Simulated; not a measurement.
Molecular dynamics, with input and output: BH3 (part 1 of 3)

- system: BH3
- method: RKS PBE0-D4/def2-TZVP

It belongs to a series of runs on one base structure; here: dynamics from the start.

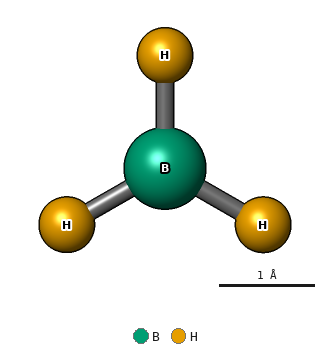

*The input geometry (ball-and-stick view, seen on its broad side).*

Bond lengths as drawn: B–H 1.19 Å.

Input file:
```yaml
crystal:
  periodic: [false, false, false]
  atoms:
    - { symbol: B, position_ang: [0.0, 0.0, -1.0e-06] }
    - { symbol: H, position_ang: [0.0, 0.0, 1.19347] }
    - { symbol: H, position_ang: [1.033578, 0.0, -0.596735] }
    - { symbol: H, position_ang: [-1.033578, 0.0, -0.596735] }
basis:
  gaussian: { orbitals: def2-TZVP }
hamiltonian:
  xc: pbe0
  dispersion: d4
md:
  timestep: 0.25
  n_steps: 150
  ensemble: nvt_langevin
  temperature: 700.0
  initial_velocities: maxwell_boltzmann
  seed: 704609
  friction: 0.005
  masses: [{ species: H, mass: 2.014 }]
```

Launched with:
```bash
dft run input.yaml --threads 1 --pin off --max-ram 2048MiB --backend cpu --events-out ev --progress --plain --runs-dir out
```

Log:
```
Engine: dft, aarch64-unknown-linux-gnu
Functional definition: PBE0
  parameter a = 0.25
  parameter kappa = 0.804
  parameter beta = 0.06672455060314922
  exchange = (1 - a)*pbe_x(kappa = kappa, mu = beta*pi^2/3) + a*exact_x
  correlation = pbe_c(beta = beta)
301 factors; their error is unknown
mean field evaluation 1: about -722.2303 eV, gradient 1.4e1 eV
mean field evaluation 2: about -722.6846 eV, gradient 8.1e0 eV
mean field evaluation 4: about -722.8979 eV, gradient 2.7e-2 eV
mean field evaluation 8: about -722.8923 eV, gradient 7.0e-4 eV
mean field -722.89234618 eV, -26.5658037281 hartree, gradient 3.8e-5 eV, S^2 0.000000; 0 other end points of the search recorded, 0 dependent functions left out
the calculation of the forces begins
reference -722.89237147 eV, -26.5658046576 hartree; 4, 4 occupied and 45, 45 virtual orbitals, 301 factors
md step     0: t =     0.00 fs  T =   525.0 K  F+E_penalty+E_count = -722.90586885 eV  E_kin = 0.271446 eV  (19 SCF iters)
these checks for a lower state are left out or cut short: starts, cluster_reference, orbital_swaps, neighbouring_geometries, increment
301 factors; their error is unknown
mean field evaluation 16: about -722.8915 eV, gradient 6.5e-4 eV
mean field -722.89148114 eV, -26.5657719384 hartree, gradient 8.0e-6 eV, S^2 0.000000; 0 other end points of the search recorded, 0 dependent functions left out
the calculation of the forces begins
reference -722.89150643 eV, -26.5657728679 hartree; 4, 4 occupied and 45, 45 virtual orbitals, 301 factors
md step     1: t =     0.25 fs  T =   556.9 K  F+E_penalty+E_count = -722.90500383 eV  E_kin = 0.287946 eV  (23 SCF iters)
[... from here on the SCF iterations and repeated set-up lines of each step are left out, up to the last step ...]
md step     2: t =     0.50 fs  T =   539.4 K  F+E_penalty+E_count = -722.90234549 eV  E_kin = 0.278910 eV  (23 SCF iters)
md step     3: t =     0.75 fs  T =   544.1 K  F+E_penalty+E_count = -722.89779847 eV  E_kin = 0.281328 eV  (23 SCF iters)
md step     4: t =     1.00 fs  T =   552.1 K  F+E_penalty+E_count = -722.89130840 eV  E_kin = 0.285483 eV  (23 SCF iters)
md step     5: t =     1.25 fs  T =   525.8 K  F+E_penalty+E_count = -722.88306845 eV  E_kin = 0.271870 eV  (23 SCF iters)
md step     6: t =     1.50 fs  T =   492.9 K  F+E_penalty+E_count = -722.87346536 eV  E_kin = 0.254832 eV  (23 SCF iters)
md step     7: t =     1.75 fs  T =   480.3 K  F+E_penalty+E_count = -722.86294416 eV  E_kin = 0.248349 eV  (23 SCF iters)
md step     8: t =     2.00 fs  T =   433.5 K  F+E_penalty+E_count = -722.85175101 eV  E_kin = 0.224152 eV  (24 SCF iters)
md step     9: t =     2.25 fs  T =   418.2 K  F+E_penalty+E_count = -722.83985035 eV  E_kin = 0.216202 eV  (24 SCF iters)
md step    10: t =     2.50 fs  T =   418.3 K  F+E_penalty+E_count = -722.82729563 eV  E_kin = 0.216257 eV  (24 SCF iters)
md step    11: t =     2.75 fs  T =   406.0 K  F+E_penalty+E_count = -722.81444436 eV  E_kin = 0.209942 eV  (24 SCF iters)
md step    12: t =     3.00 fs  T =   372.1 K  F+E_penalty+E_count = -722.80211106 eV  E_kin = 0.192393 eV  (24 SCF iters)
md step    13: t =     3.25 fs  T =   349.2 K  F+E_penalty+E_count = -722.79088130 eV  E_kin = 0.180536 eV  (24 SCF iters)
md step    14: t =     3.50 fs  T =   319.5 K  F+E_penalty+E_count = -722.78101774 eV  E_kin = 0.165173 eV  (18 SCF iters)
md step    15: t =     3.75 fs  T =   294.0 K  F+E_penalty+E_count = -722.77258848 eV  E_kin = 0.152035 eV  (18 SCF iters)
md step    16: t =     4.00 fs  T =   269.8 K  F+E_penalty+E_count = -722.76574792 eV  E_kin = 0.139476 eV  (18 SCF iters)
md step    17: t =     4.25 fs  T =   276.6 K  F+E_penalty+E_count = -722.76053002 eV  E_kin = 0.142991 eV  (19 SCF iters)
md step    18: t =     4.50 fs  T =   277.9 K  F+E_penalty+E_count = -722.75693136 eV  E_kin = 0.143680 eV  (18 SCF iters)
md step    19: t =     4.75 fs  T =   283.9 K  F+E_penalty+E_count = -722.75474406 eV  E_kin = 0.146771 eV  (18 SCF iters)
md step    20: t =     5.00 fs  T =   260.7 K  F+E_penalty+E_count = -722.75408757 eV  E_kin = 0.134789 eV  (18 SCF iters)
md step    21: t =     5.25 fs  T =   256.8 K  F+E_penalty+E_count = -722.75515257 eV  E_kin = 0.132762 eV  (18 SCF iters)
md step    22: t =     5.50 fs  T =   255.2 K  F+E_penalty+E_count = -722.75705026 eV  E_kin = 0.131973 eV  (18 SCF iters)
md step    23: t =     5.75 fs  T =   271.1 K  F+E_penalty+E_count = -722.75962098 eV  E_kin = 0.140186 eV  (18 SCF iters)
md step    24: t =     6.00 fs  T =   262.7 K  F+E_penalty+E_count = -722.76289791 eV  E_kin = 0.135802 eV  (24 SCF iters)
md step    25: t =     6.25 fs  T =   283.9 K  F+E_penalty+E_count = -722.76696683 eV  E_kin = 0.146785 eV  (24 SCF iters)
md step    26: t =     6.50 fs  T =   273.1 K  F+E_penalty+E_count = -722.77181849 eV  E_kin = 0.141183 eV  (24 SCF iters)
md step    27: t =     6.75 fs  T =   270.6 K  F+E_penalty+E_count = -722.77712237 eV  E_kin = 0.139901 eV  (24 SCF iters)
md step    28: t =     7.00 fs  T =   293.3 K  F+E_penalty+E_count = -722.78227802 eV  E_kin = 0.151671 eV  (23 SCF iters)
md step    29: t =     7.25 fs  T =   302.3 K  F+E_penalty+E_count = -722.78704518 eV  E_kin = 0.156293 eV  (24 SCF iters)
md step    30: t =     7.50 fs  T =   321.5 K  F+E_penalty+E_count = -722.79114278 eV  E_kin = 0.166233 eV  (24 SCF iters)
md step    31: t =     7.75 fs  T =   329.6 K  F+E_penalty+E_count = -722.79420290 eV  E_kin = 0.170421 eV  (23 SCF iters)
md step    32: t =     8.00 fs  T =   335.8 K  F+E_penalty+E_count = -722.79637560 eV  E_kin = 0.173612 eV  (24 SCF iters)
md step    33: t =     8.25 fs  T =   354.8 K  F+E_penalty+E_count = -722.79753389 eV  E_kin = 0.183446 eV  (24 SCF iters)
md step    34: t =     8.50 fs  T =   345.4 K  F+E_penalty+E_count = -722.79745139 eV  E_kin = 0.178600 eV  (24 SCF iters)
md step    35: t =     8.75 fs  T =   337.8 K  F+E_penalty+E_count = -722.79645329 eV  E_kin = 0.174658 eV  (19 SCF iters)
md step    36: t =     9.00 fs  T =   348.3 K  F+E_penalty+E_count = -722.79469842 eV  E_kin = 0.180064 eV  (23 SCF iters)
md step    37: t =     9.25 fs  T =   326.0 K  F+E_penalty+E_count = -722.79199793 eV  E_kin = 0.168567 eV  (23 SCF iters)
md step    38: t =     9.50 fs  T =   322.4 K  F+E_penalty+E_count = -722.78808911 eV  E_kin = 0.166672 eV  (23 SCF iters)
md step    39: t =     9.75 fs  T =   314.9 K  F+E_penalty+E_count = -722.78277767 eV  E_kin = 0.162794 eV  (23 SCF iters)
md step    40: t =    10.00 fs  T =   322.9 K  F+E_penalty+E_count = -722.77617609 eV  E_kin = 0.166933 eV  (23 SCF iters)
md step    41: t =    10.25 fs  T =   311.5 K  F+E_penalty+E_count = -722.76865941 eV  E_kin = 0.161047 eV  (23 SCF iters)
md step    42: t =    10.50 fs  T =   286.8 K  F+E_penalty+E_count = -722.76070900 eV  E_kin = 0.148273 eV  (23 SCF iters)
md step    43: t =    10.75 fs  T =   261.6 K  F+E_penalty+E_count = -722.75271056 eV  E_kin = 0.135235 eV  (23 SCF iters)
md step    44: t =    11.00 fs  T =   249.7 K  F+E_penalty+E_count = -722.74479745 eV  E_kin = 0.129112 eV  (23 SCF iters)
md step    45: t =    11.25 fs  T =   231.6 K  F+E_penalty+E_count = -722.73718025 eV  E_kin = 0.119743 eV  (23 SCF iters)
md step    46: t =    11.50 fs  T =   212.1 K  F+E_penalty+E_count = -722.73001174 eV  E_kin = 0.109677 eV  (23 SCF iters)
md step    47: t =    11.75 fs  T =   198.3 K  F+E_penalty+E_count = -722.72352351 eV  E_kin = 0.102512 eV  (23 SCF iters)
md step    48: t =    12.00 fs  T =   189.3 K  F+E_penalty+E_count = -722.71819188 eV  E_kin = 0.097861 eV  (23 SCF iters)
md step    49: t =    12.25 fs  T =   165.0 K  F+E_penalty+E_count = -722.71451928 eV  E_kin = 0.085312 eV  (18 SCF iters)
md step    50: t =    12.50 fs  T =   155.5 K  F+E_penalty+E_count = -722.71378807 eV  E_kin = 0.080378 eV  (18 SCF iters)
md step    51: t =    12.75 fs  T =   153.7 K  F+E_penalty+E_count = -722.71562307 eV  E_kin = 0.079485 eV  (18 SCF iters)
md step    52: t =    13.00 fs  T =   165.6 K  F+E_penalty+E_count = -722.71933868 eV  E_kin = 0.085598 eV  (18 SCF iters)
md step    53: t =    13.25 fs  T =   168.9 K  F+E_penalty+E_count = -722.72418263 eV  E_kin = 0.087324 eV  (19 SCF iters)
md step    54: t =    13.50 fs  T =   172.6 K  F+E_penalty+E_count = -722.73014748 eV  E_kin = 0.089229 eV  (18 SCF iters)
md step    55: t =    13.75 fs  T =   195.1 K  F+E_penalty+E_count = -722.73777416 eV  E_kin = 0.100877 eV  (18 SCF iters)
md step    56: t =    14.00 fs  T =   210.4 K  F+E_penalty+E_count = -722.74669298 eV  E_kin = 0.108763 eV  (18 SCF iters)
md step    57: t =    14.25 fs  T =   236.0 K  F+E_penalty+E_count = -722.75742192 eV  E_kin = 0.122042 eV  (23 SCF iters)
md step    58: t =    14.50 fs  T =   235.3 K  F+E_penalty+E_count = -722.76960828 eV  E_kin = 0.121685 eV  (23 SCF iters)
md step    59: t =    14.75 fs  T =   247.8 K  F+E_penalty+E_count = -722.78261442 eV  E_kin = 0.128102 eV  (23 SCF iters)
md step    60: t =    15.00 fs  T =   275.0 K  F+E_penalty+E_count = -722.79621693 eV  E_kin = 0.142168 eV  (23 SCF iters)
md step    61: t =    15.25 fs  T =   304.5 K  F+E_penalty+E_count = -722.81026589 eV  E_kin = 0.157424 eV  (23 SCF iters)
md step    62: t =    15.50 fs  T =   339.1 K  F+E_penalty+E_count = -722.82417880 eV  E_kin = 0.175311 eV  (23 SCF iters)
md step    63: t =    15.75 fs  T =   349.1 K  F+E_penalty+E_count = -722.83714569 eV  E_kin = 0.180490 eV  (23 SCF iters)
md step    64: t =    16.00 fs  T =   343.4 K  F+E_penalty+E_count = -722.84869514 eV  E_kin = 0.177544 eV  (23 SCF iters)
md step    65: t =    16.25 fs  T =   379.5 K  F+E_penalty+E_count = -722.85881018 eV  E_kin = 0.196240 eV  (23 SCF iters)
md step    66: t =    16.50 fs  T =   399.1 K  F+E_penalty+E_count = -722.86731876 eV  E_kin = 0.206330 eV  (23 SCF iters)
md step    67: t =    16.75 fs  T =   420.0 K  F+E_penalty+E_count = -722.87408389 eV  E_kin = 0.217178 eV  (23 SCF iters)
md step    68: t =    17.00 fs  T =   464.5 K  F+E_penalty+E_count = -722.87901192 eV  E_kin = 0.240142 eV  (23 SCF iters)
md step    69: t =    17.25 fs  T =   479.8 K  F+E_penalty+E_count = -722.88175529 eV  E_kin = 0.248080 eV  (23 SCF iters)
md step    70: t =    17.50 fs  T =   458.7 K  F+E_penalty+E_count = -722.88195095 eV  E_kin = 0.237142 eV  (23 SCF iters)
md step    71: t =    17.75 fs  T =   474.1 K  F+E_penalty+E_count = -722.87950135 eV  E_kin = 0.245119 eV  (19 SCF iters)
md step    72: t =    18.00 fs  T =   460.9 K  F+E_penalty+E_count = -722.87437329 eV  E_kin = 0.238296 eV  (23 SCF iters)
md step    73: t =    18.25 fs  T =   466.5 K  F+E_penalty+E_count = -722.86662572 eV  E_kin = 0.241183 eV  (23 SCF iters)
md step    74: t =    18.50 fs  T =   448.0 K  F+E_penalty+E_count = -722.85666242 eV  E_kin = 0.231653 eV  (24 SCF iters)
md step    75: t =    18.75 fs  T =   402.8 K  F+E_penalty+E_count = -722.84501295 eV  E_kin = 0.208278 eV  (24 SCF iters)
md step    76: t =    19.00 fs  T =   387.3 K  F+E_penalty+E_count = -722.83196857 eV  E_kin = 0.200272 eV  (25 SCF iters)
md step    77: t =    19.25 fs  T =   343.9 K  F+E_penalty+E_count = -722.81835996 eV  E_kin = 0.177801 eV  (24 SCF iters)
md step    78: t =    19.50 fs  T =   302.3 K  F+E_penalty+E_count = -722.80569783 eV  E_kin = 0.156320 eV  (24 SCF iters)
md step    79: t =    19.75 fs  T =   279.2 K  F+E_penalty+E_count = -722.79435553 eV  E_kin = 0.144352 eV  (24 SCF iters)
md step    80: t =    20.00 fs  T =   232.5 K  F+E_penalty+E_count = -722.78438276 eV  E_kin = 0.120190 eV  (24 SCF iters)
md step    81: t =    20.25 fs  T =   205.3 K  F+E_penalty+E_count = -722.77656848 eV  E_kin = 0.106137 eV  (18 SCF iters)
md step    82: t =    20.50 fs  T =   201.2 K  F+E_penalty+E_count = -722.77116672 eV  E_kin = 0.104036 eV  (18 SCF iters)
md step    83: t =    20.75 fs  T =   198.8 K  F+E_penalty+E_count = -722.76756654 eV  E_kin = 0.102774 eV  (18 SCF iters)
md step    84: t =    21.00 fs  T =   199.9 K  F+E_penalty+E_count = -722.76586886 eV  E_kin = 0.103338 eV  (18 SCF iters)
md step    85: t =    21.25 fs  T =   220.1 K  F+E_penalty+E_count = -722.76667709 eV  E_kin = 0.113797 eV  (18 SCF iters)
md step    86: t =    21.50 fs  T =   234.6 K  F+E_penalty+E_count = -722.76944450 eV  E_kin = 0.121287 eV  (19 SCF iters)
md step    87: t =    21.75 fs  T =   253.0 K  F+E_penalty+E_count = -722.77330991 eV  E_kin = 0.130800 eV  (19 SCF iters)
md step    88: t =    22.00 fs  T =   238.9 K  F+E_penalty+E_count = -722.77822109 eV  E_kin = 0.123542 eV  (24 SCF iters)
md step    89: t =    22.25 fs  T =   251.5 K  F+E_penalty+E_count = -722.78424826 eV  E_kin = 0.130030 eV  (19 SCF iters)
md step    90: t =    22.50 fs  T =   275.7 K  F+E_penalty+E_count = -722.79144612 eV  E_kin = 0.142573 eV  (24 SCF iters)
md step    91: t =    22.75 fs  T =   294.8 K  F+E_penalty+E_count = -722.79907185 eV  E_kin = 0.152410 eV  (24 SCF iters)
md step    92: t =    23.00 fs  T =   314.6 K  F+E_penalty+E_count = -722.80636752 eV  E_kin = 0.162656 eV  (23 SCF iters)
md step    93: t =    23.25 fs  T =   331.9 K  F+E_penalty+E_count = -722.81364938 eV  E_kin = 0.171584 eV  (23 SCF iters)
md step    94: t =    23.50 fs  T =   337.8 K  F+E_penalty+E_count = -722.82066890 eV  E_kin = 0.174635 eV  (23 SCF iters)
md step    95: t =    23.75 fs  T =   358.9 K  F+E_penalty+E_count = -722.82675200 eV  E_kin = 0.185590 eV  (22 SCF iters)
md step    96: t =    24.00 fs  T =   374.3 K  F+E_penalty+E_count = -722.83134469 eV  E_kin = 0.193506 eV  (22 SCF iters)
md step    97: t =    24.25 fs  T =   390.9 K  F+E_penalty+E_count = -722.83427104 eV  E_kin = 0.202113 eV  (23 SCF iters)
md step    98: t =    24.50 fs  T =   398.9 K  F+E_penalty+E_count = -722.83543459 eV  E_kin = 0.206224 eV  (23 SCF iters)
md step    99: t =    24.75 fs  T =   402.1 K  F+E_penalty+E_count = -722.83451058 eV  E_kin = 0.207879 eV  (23 SCF iters)
md step   100: t =    25.00 fs  T =   387.5 K  F+E_penalty+E_count = -722.83151215 eV  E_kin = 0.200360 eV  (23 SCF iters)
md step   101: t =    25.25 fs  T =   395.7 K  F+E_penalty+E_count = -722.82649850 eV  E_kin = 0.204597 eV  (23 SCF iters)
md step   102: t =    25.50 fs  T =   401.2 K  F+E_penalty+E_count = -722.81941249 eV  E_kin = 0.207460 eV  (23 SCF iters)
md step   103: t =    25.75 fs  T =   388.0 K  F+E_penalty+E_count = -722.81041234 eV  E_kin = 0.200618 eV  (23 SCF iters)
md step   104: t =    26.00 fs  T =   357.7 K  F+E_penalty+E_count = -722.79979506 eV  E_kin = 0.184943 eV  (24 SCF iters)
md step   105: t =    26.25 fs  T =   342.7 K  F+E_penalty+E_count = -722.78806430 eV  E_kin = 0.177208 eV  (24 SCF iters)
md step   106: t =    26.50 fs  T =   321.1 K  F+E_penalty+E_count = -722.77558957 eV  E_kin = 0.166013 eV  (19 SCF iters)
md step   107: t =    26.75 fs  T =   283.4 K  F+E_penalty+E_count = -722.76246220 eV  E_kin = 0.146546 eV  (24 SCF iters)
md step   108: t =    27.00 fs  T =   253.8 K  F+E_penalty+E_count = -722.74884283 eV  E_kin = 0.131234 eV  (24 SCF iters)
md step   109: t =    27.25 fs  T =   241.1 K  F+E_penalty+E_count = -722.73492433 eV  E_kin = 0.124643 eV  (24 SCF iters)
md step   110: t =    27.50 fs  T =   201.6 K  F+E_penalty+E_count = -722.72118396 eV  E_kin = 0.104228 eV  (24 SCF iters)
md step   111: t =    27.75 fs  T =   179.3 K  F+E_penalty+E_count = -722.70830168 eV  E_kin = 0.092682 eV  (24 SCF iters)
md step   112: t =    28.00 fs  T =   155.7 K  F+E_penalty+E_count = -722.69669753 eV  E_kin = 0.080504 eV  (24 SCF iters)
md step   113: t =    28.25 fs  T =   135.2 K  F+E_penalty+E_count = -722.68661626 eV  E_kin = 0.069883 eV  (24 SCF iters)
md step   114: t =    28.50 fs  T =   125.3 K  F+E_penalty+E_count = -722.67844546 eV  E_kin = 0.064776 eV  (18 SCF iters)
md step   115: t =    28.75 fs  T =   122.3 K  F+E_penalty+E_count = -722.67216930 eV  E_kin = 0.063214 eV  (18 SCF iters)
md step   116: t =    29.00 fs  T =   127.9 K  F+E_penalty+E_count = -722.66746016 eV  E_kin = 0.066115 eV  (18 SCF iters)
md step   117: t =    29.25 fs  T =   117.1 K  F+E_penalty+E_count = -722.66482413 eV  E_kin = 0.060547 eV  (18 SCF iters)
md step   118: t =    29.50 fs  T =   114.4 K  F+E_penalty+E_count = -722.66449281 eV  E_kin = 0.059160 eV  (17 SCF iters)
md step   119: t =    29.75 fs  T =   124.9 K  F+E_penalty+E_count = -722.66569311 eV  E_kin = 0.064566 eV  (17 SCF iters)
md step   120: t =    30.00 fs  T =   132.4 K  F+E_penalty+E_count = -722.66804727 eV  E_kin = 0.068464 eV  (17 SCF iters)
md step   121: t =    30.25 fs  T =   152.3 K  F+E_penalty+E_count = -722.67172826 eV  E_kin = 0.078733 eV  (17 SCF iters)
md step   122: t =    30.50 fs  T =   168.0 K  F+E_penalty+E_count = -722.67716162 eV  E_kin = 0.086875 eV  (24 SCF iters)
md step   123: t =    30.75 fs  T =   180.4 K  F+E_penalty+E_count = -722.68424795 eV  E_kin = 0.093291 eV  (24 SCF iters)
md step   124: t =    31.00 fs  T =   201.6 K  F+E_penalty+E_count = -722.69265323 eV  E_kin = 0.104251 eV  (19 SCF iters)
md step   125: t =    31.25 fs  T =   226.8 K  F+E_penalty+E_count = -722.70223257 eV  E_kin = 0.117242 eV  (24 SCF iters)
md step   126: t =    31.50 fs  T =   237.2 K  F+E_penalty+E_count = -722.71293701 eV  E_kin = 0.122651 eV  (24 SCF iters)
md step   127: t =    31.75 fs  T =   256.4 K  F+E_penalty+E_count = -722.72476662 eV  E_kin = 0.132553 eV  (24 SCF iters)
md step   128: t =    32.00 fs  T =   284.9 K  F+E_penalty+E_count = -722.73752195 eV  E_kin = 0.147315 eV  (25 SCF iters)
md step   129: t =    32.25 fs  T =   299.5 K  F+E_penalty+E_count = -722.75073391 eV  E_kin = 0.154852 eV  (24 SCF iters)
md step   130: t =    32.50 fs  T =   302.6 K  F+E_penalty+E_count = -722.76351075 eV  E_kin = 0.156431 eV  (24 SCF iters)
md step   131: t =    32.75 fs  T =   301.3 K  F+E_penalty+E_count = -722.77544776 eV  E_kin = 0.155777 eV  (24 SCF iters)
md step   132: t =    33.00 fs  T =   313.1 K  F+E_penalty+E_count = -722.78698839 eV  E_kin = 0.161869 eV  (24 SCF iters)
md step   133: t =    33.25 fs  T =   331.9 K  F+E_penalty+E_count = -722.79771932 eV  E_kin = 0.171601 eV  (25 SCF iters)
md step   134: t =    33.50 fs  T =   348.6 K  F+E_penalty+E_count = -722.80732164 eV  E_kin = 0.180254 eV  (24 SCF iters)
md step   135: t =    33.75 fs  T =   377.1 K  F+E_penalty+E_count = -722.81591568 eV  E_kin = 0.194975 eV  (24 SCF iters)
md step   136: t =    34.00 fs  T =   373.5 K  F+E_penalty+E_count = -722.82294946 eV  E_kin = 0.193093 eV  (24 SCF iters)
md step   137: t =    34.25 fs  T =   377.6 K  F+E_penalty+E_count = -722.82857420 eV  E_kin = 0.195225 eV  (24 SCF iters)
md step   138: t =    34.50 fs  T =   413.9 K  F+E_penalty+E_count = -722.83306623 eV  E_kin = 0.213996 eV  (23 SCF iters)
md step   139: t =    34.75 fs  T =   429.6 K  F+E_penalty+E_count = -722.83599534 eV  E_kin = 0.222139 eV  (23 SCF iters)
md step   140: t =    35.00 fs  T =   439.3 K  F+E_penalty+E_count = -722.83734024 eV  E_kin = 0.227133 eV  (19 SCF iters)
md step   141: t =    35.25 fs  T =   439.6 K  F+E_penalty+E_count = -722.83693328 eV  E_kin = 0.227269 eV  (23 SCF iters)
md step   142: t =    35.50 fs  T =   425.5 K  F+E_penalty+E_count = -722.83450724 eV  E_kin = 0.219991 eV  (23 SCF iters)
md step   143: t =    35.75 fs  T =   419.8 K  F+E_penalty+E_count = -722.83037639 eV  E_kin = 0.217055 eV  (23 SCF iters)
md step   144: t =    36.00 fs  T =   417.4 K  F+E_penalty+E_count = -722.82477829 eV  E_kin = 0.215796 eV  (23 SCF iters)
md step   145: t =    36.25 fs  T =   399.9 K  F+E_penalty+E_count = -722.81805913 eV  E_kin = 0.206762 eV  (23 SCF iters)
md step   146: t =    36.50 fs  T =   404.2 K  F+E_penalty+E_count = -722.81028990 eV  E_kin = 0.208978 eV  (23 SCF iters)
md step   147: t =    36.75 fs  T =   411.2 K  F+E_penalty+E_count = -722.80172862 eV  E_kin = 0.212614 eV  (23 SCF iters)
md step   148: t =    37.00 fs  T =   381.4 K  F+E_penalty+E_count = -722.79285277 eV  E_kin = 0.197202 eV  (23 SCF iters)
md step   149: t =    37.25 fs  T =   357.3 K  F+E_penalty+E_count = -722.78440391 eV  E_kin = 0.184759 eV  (23 SCF iters)
these checks for a lower state are left out or cut short: starts, cluster_reference, orbital_swaps, neighbouring_geometries, increment
301 factors; their error is unknown
mean field -722.76385189 eV, -26.5610816499 hartree, gradient 9.1e-6 eV, S^2 0.000000; 0 other end points of the search recorded, 0 dependent functions left out
the calculation of the forces begins
reference -722.76387709 eV, -26.5610825763 hartree; 4, 4 occupied and 45, 45 virtual orbitals, 301 factors
301 factors; their error is unknown
mean field -722.76385189 eV, -26.5610816499 hartree, gradient 1.1e-5 eV, S^2 0.000000; 1 other end points of the search recorded, 0 dependent functions left out
the calculation of the forces begins
reference -722.76387709 eV, -26.5610825763 hartree; 4, 4 occupied and 45, 45 virtual orbitals, 301 factors
md step   150: t =    37.50 fs  T =   345.3 K  F+E_penalty+E_count = -722.77738914 eV  E_kin = 0.178551 eV  (19 SCF iters)
```

Time and hardware: the PBE0-D4/def2-TZVP dynamics run behind this (4 atoms in its input) took 55 s of wall time on one thread of Arm Neoverse V2, with a peak memory of 0.076 GiB. The host was shared, and the program was a development build.
